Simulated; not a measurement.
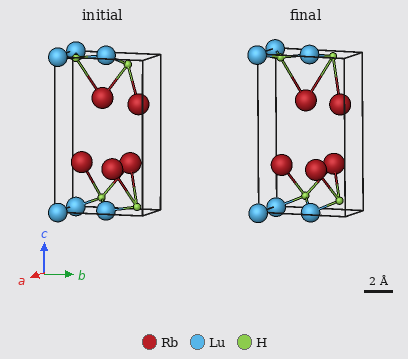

The structure of solid Rb$_{2}$LuH$_{2}$ (a generated structure, set up in P1) (coarse preliminary run) before (left) and after (right) a relaxation, at one scale.

The picture is a ball-and-stick view of the cell of the calculation, seen from a free direction.

The calculation used an electronic-structure code, DFT PBE, scalar-relativistic, plane waves, PAW. (plane-wave cutoff 420 eV; k-point mesh 6 × 4 × 2; occupations gaussian; smearing width 0.2 eV; no spin polarisation; cell and atoms relaxed; force threshold 0.025 eV/Å; at most 60 steps)

**Summarise the run.**

The run was cut off at its time limit before the relaxation converged, so the last structure is only a point on the way. The atom that moves furthest relative to the cell is an H atom (0.51 Å along [−3 −1 3]). Largest moves by element: H 0.51 Å, Rb 0.37 Å, Lu 0.28 Å. Cell: a 3.860 → 3.857 Å (−0.1 %), b 6.727 → 6.625 Å (−1.5 %), c 11.275 → 11.475 Å (+1.8 %), α 90.0° → 91.0°, β 90.1° → 90.3°, γ 90.0° → 89.8°. Volume +0.1 %. Near-neighbour distances that change, for instance: H–Rb 3.188 → 3.886 Å, H–Rb 3.903 → 3.220 Å, H–Lu 2.821 → 2.216 Å, H–Rb 3.403 → 3.977 Å. Bond angles that change, for instance: H–Lu–H 140.4° → 118.4°, Lu–H–Lu 140.4° → 118.4°, Lu–H–Lu 125.9° → 104.6°. The space group stays P1 (No. 1). Over 6 geometry steps the energy falls by 63.8 meV per atom. The largest force component goes from 1.4 to 0.056 eV/Å. The pressure goes from 0.90 to −0.03 GPa. Cost: 4.8 min on 1 thread of Intel(R) Xeon(R) Platinum 8488C (Sapphire Rapids) (shared host), peak memory 0.7 GiB.
